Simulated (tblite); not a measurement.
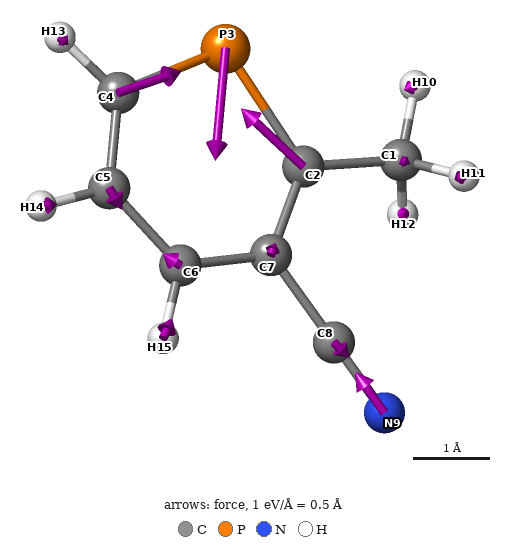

Starting geometry of C7H6NP with the computed forces as purple arrows. A ball-and-stick model, seen at a tilt.

These are results of GFN2-xTB geometry optimisation, gas phase (tblite 0.8.0), not measurements. 

Q: What follows when this structure is relaxed?

A: It isn't relaxed: the largest force vector, on P3, is 3.20 eV/Å. The final displacements follow the starting forces only in part (cosine between the two patterns 0.56). The energy falls by 40.4 kJ/mol in 30 geometry steps. The atom that moves furthest after the best rigid fit is H13 (0.11 Å). By element the largest moves are H 0.11 Å, N 0.10 Å, C 0.10 Å, P 0.09 Å. Near-neighbour distances that change, for instance: C2–P3 1.883 → 1.745 Å, P3–C4 1.828 → 1.734 Å, C5–C6 1.410 → 1.382 Å, C7–C8 1.437 → 1.418 Å. Bond angles that change, for instance: C1–C2–C7 122.6° → 119.4°, C2–C1–H10 113.4° → 110.5°, C5–C6–H15 116.9° → 119.5°. Cost: 0.32 s on 1 thread of AMD EPYC 7R43 64-Core Processor, with other jobs on the host.
